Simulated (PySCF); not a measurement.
C5H8ClSi (doublet)

Input file:

```
{"job": {"kind": "epr", "basis": "pcH-1"}, "charge": 0, "multiplicity": 2}
C      2.599802     0.438303     0.270082
C      1.390816    -0.035170     0.001482
C      0.213641     0.691461    -0.613575
C     -0.847263    -0.429389    -0.597722
C     -1.997109    -0.176524     0.337270
Cl    -3.037510     1.178317    -0.244260
Si     0.463511    -1.661861     0.122541
H      3.369271    -0.177244     0.704647
H      2.865192     1.466307     0.072521
H     -0.089175     1.547108    -0.009176
H      0.430333     1.053120    -1.619218
H     -1.238864    -0.643586    -1.592416
H     -1.657083     0.116807     1.330439
H     -2.654412    -1.042784     0.414686
H      0.184436    -2.316875     1.400786
```

Launched as:

```sh
OMP_NUM_THREADS=1 python probes_run.py task.json out
```

Geometry: GFN2-xTB.

Level of theory: UKS B3LYP, pcH-1 on C Cl H Si, non-relativistic, mean-field spin-orbit, GIAO (PySCF).

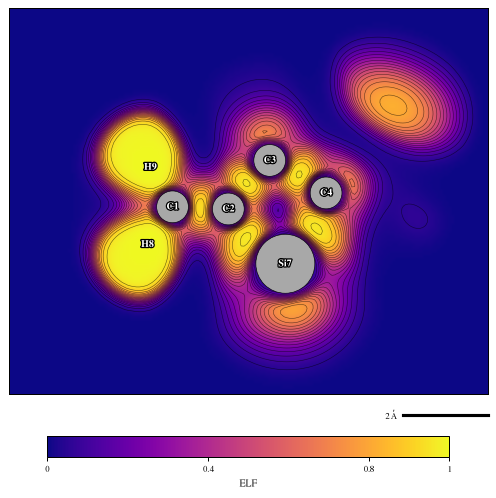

Figure 1. ELF on the plane of atoms C3, C4 and Si7. Grey discs cover the atomic cores.

Question: Describe what can be read from this map.

Answer: Atoms in the plane: C, Si and H.
C–C (1.33 Å): the ELF peaks at about 0.95 between the atoms: a short, multiple covalent bond.
C–Si (1.88 Å): the ELF peaks at about 0.95 between the atoms (a covalent bond).
C–H (1.08 Å): the ELF climbs to about 1 towards the hydrogen, as it does in any bond to H (a covalent bond by its length).
C–C (1.51 Å): the ELF peaks at about 0.95 between the atoms; a shared electron pair.
C–Si (1.94 Å): the ELF peaks at about 0.95 between the atoms, as expected for a covalent bond.
The ELF also peaks beside Cl6, away from the bonds: non-bonding electrons, paired or unpaired.

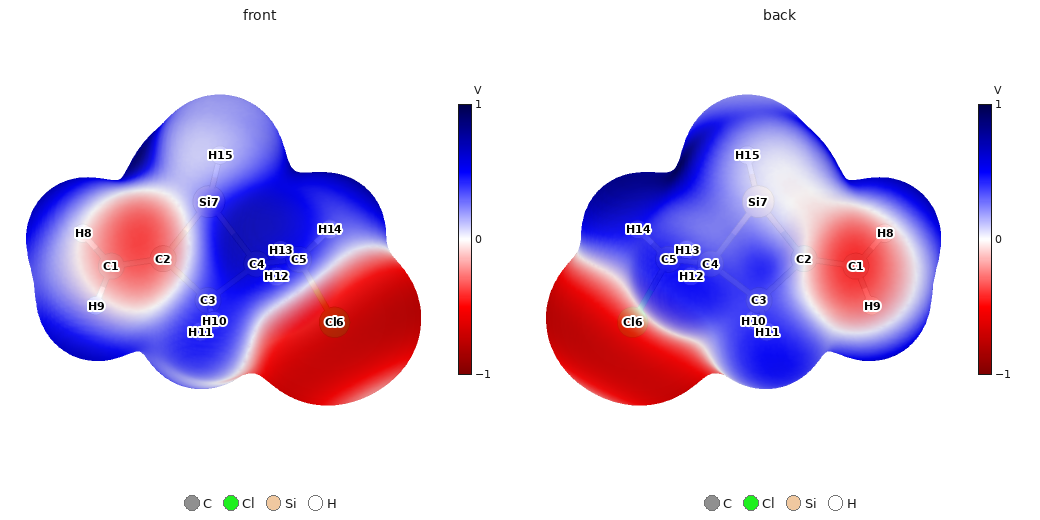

Figure 2. The molecular electrostatic potential painted on the density surface at 0.001 e/bohr³, seen from the front and from behind; red is negative and blue positive.

Question: Where is the surface potential most negative and most positive?

Answer: The most negative region (about −0.7 V) lies over Cl6, the most positive (about +0.9 V) over Si7.

The PySCF run behind this (15 atoms in its input) took 72 s on one thread of Arm Neoverse V2, with a peak memory of 1.1 GiB. The host was shared with other jobs.
